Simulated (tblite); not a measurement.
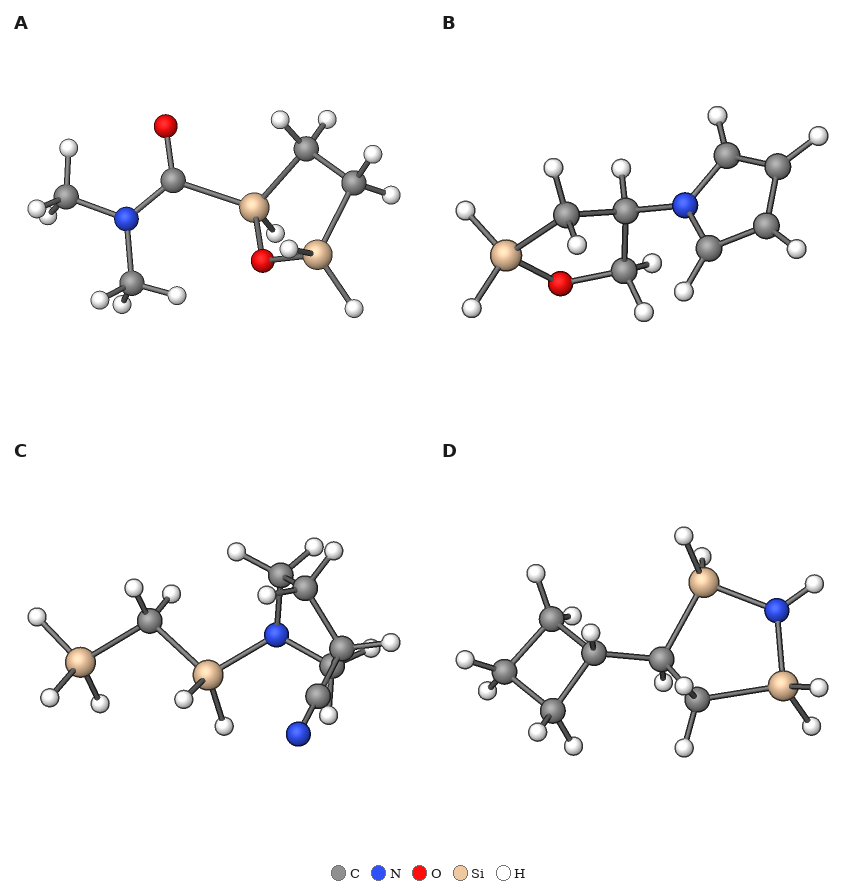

Figure made from data computed with tblite.

```xyz
24
charge 0, multiplicity 1
N    -2.6770    2.7638    0.1221
C    -2.6592    1.6797   -0.2427
C    -2.6122    0.3155   -0.6957
C    -2.3146   -0.6490    0.4748
C    -1.0210   -1.3575    0.0364
N    -0.3537   -0.4239   -0.8413
Si    0.9366    0.5961   -0.3076
C     2.2151   -0.5253    0.5218
Si    3.9180    0.2874    0.6790
C    -1.4094    0.1097   -1.6576
H    -3.5581    0.0847   -1.1929
H    -3.1310   -1.3495    0.6426
H    -2.1438   -0.0868    1.3937
H    -0.3873   -1.6346    0.8753
H    -1.2705   -2.2643   -0.5309
H     1.4240    1.1808   -1.5592
H     0.5501    1.6676    0.6252
H     1.8716   -0.8090    1.5163
H     2.3131   -1.4509   -0.0444
H     4.4411    0.5964   -0.6513
H     4.8365   -0.6356    1.3563
H     3.8131    1.5185    1.4621
H    -1.6902   -0.6251   -2.4231
H    -1.1032    1.0311   -2.1488
```

> Which picture belongs to the input above?

C. The file holds C6H14N2Si2, `N#C[C@@H]1CCN([SiH2]C[SiH3])C1`.

Timing: 4 timed runs behind this (inputs of 21 to 24 atoms) took 0.78 to 1.6 s of wall time each, on one thread of Arm Neoverse V1 or Arm Neoverse V2. The hosts were shared with other jobs, which can slow a run.
